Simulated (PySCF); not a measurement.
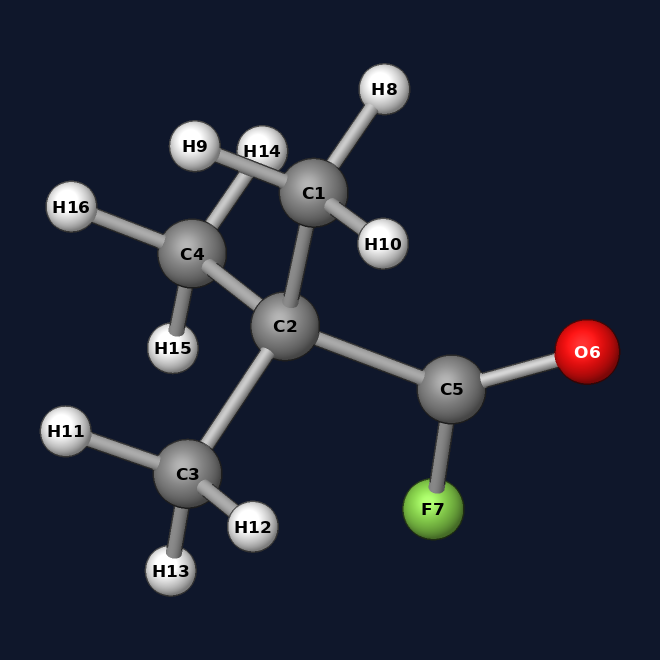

The questions are on isotropic NMR shieldings of the C atoms. The geometry was computed by an optimisation with GFN2-xTB. No frequency run is at hand to confirm it as a minimum. Properties computed with GIAO PBE0/pcSseg-1 NMR shielding, non-relativistic, gas phase (PySCF 2.14.0).

Which C atom is the most shielded (lowest chemical shift)?

Answer. C1 (159.3 ppm).

Which C atom is the least shielded (highest chemical shift)?

Answer. C5 (9.3 ppm).

How wide is the range of C shifts?

Answer. 150.0 ppm.

Give the isotropic NMR shieldings of the C atoms atom by atom.

| atom | σ (ppm) |
| --- | --- |
| C1 | 159.3 |
| C2 | 146.6 |
| C3 | 158.5 |
| C4 | 158.6 |
| C5 | 9.3 |

Run time: the PBE0/pcSseg-1 NMR shielding run behind this (16 atoms in its input) took 60 s (wall time) on one thread (processor not recorded).
